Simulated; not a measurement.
# AlO+ (triplet): trial inputs and their diagnosis at distance Al1–O2 = 1.733 Å

2 inputs are run for AlO+ (triplet) as typed; the log has to tell whether the result can be used and what must change.

The runs use an electronic-structure code, Gaussian basis; the settings change from run to run.

38 further runs of the same task are left out: 18 for a known fault of the program, 17 that didn't finish, 3 set aside as unsound or not needed.

## Step 1: The system

The geometry derives from a PBE0/def2-TZVP stationary point (not a proven minimum). One bond is set to the value named and the two fragments are kept rigid.

2 atoms, charge 1, spin multiplicity 3.

Atoms are counted from 1 here; the program's logs count them from 0.

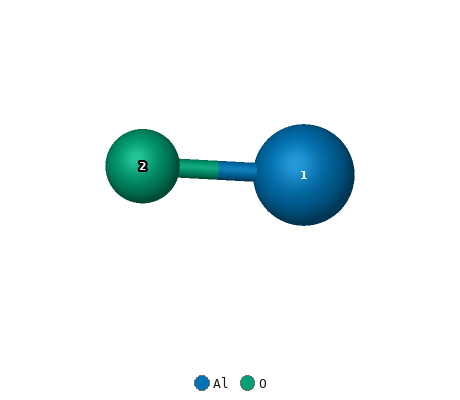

The geometry (aluminium blue, oxygen teal); atoms are numbered from 1 in the order of the file.

## Step 2: Input 1

in.yaml

```yaml
crystal:
  periodic: [false, false, false]
  atoms:
    - {symbol: Al, position_ang: [0.000000, 0.000000, 0.000000]}
    - {symbol: O, position_ang: [0.000000, 0.000000, 1.732900]}
basis:
  gaussian: {orbitals: 6-31G}
total_charge: 1
magnetization: {spin_polarized: false, initial_magnetization: 2}
correlation: {method: fic_mrcisd_q, electrons: outside_noble_gas}
accuracy: high
output: {forces: true}
```

Run with:

```sh
$ dft run in.yaml --threads 1 --pin off --events-out ev --progress --plain --max-ram 2393MiB
```

The program printed:

```text
Error: this correlation method needs an active space: name one as the reference
```

Run time: 0.03 s. Hardware: 1 thread of Arm Neoverse V1, shared host.

Diagnosis: The run was refused. This method needs an active space and has none. Cure: add an active_space block.

## Step 3: Input 2

in.yaml

```yaml
crystal:
  periodic: [false, false, false]
  atoms:
    - {symbol: Al, position_ang: [0.000000, 0.000000, 0.000000]}
    - {symbol: O, position_ang: [0.000000, 0.000000, 1.732900]}
basis:
  gaussian: {orbitals: STO-3G}
total_charge: 1
magnetization: {spin_polarized: false, initial_magnetization: 2}
correlation: {method: fic_mrcisd_q, electrons: outside_noble_gas, active_space: {window: {electrons: 4, orbitals: 4}, states: [{multiplicity: 3, weights: [1, 1]}], root: 5}}
```

The command is unchanged.

The program printed:

```text
Error: the active space averages no state 5, counted from zero
```

Run time: 0.03 s. Hardware: 1 thread of Arm Neoverse V1, shared host.

Diagnosis: The run was refused. The root asked for lies beyond the states averaged. Cure: average more states or name a lower root.

## Step 4: How the runs ended

```csv
input,level,ended,cause,time
1,'fic_mrcisd_q'/6-31G,refused,this method needs an active space and has none,0.03 s
2,"MRCISD+Q(4,4)/STO-3G",refused,the root asked for lies beyond the states averaged,0.03 s
```

2 refused.
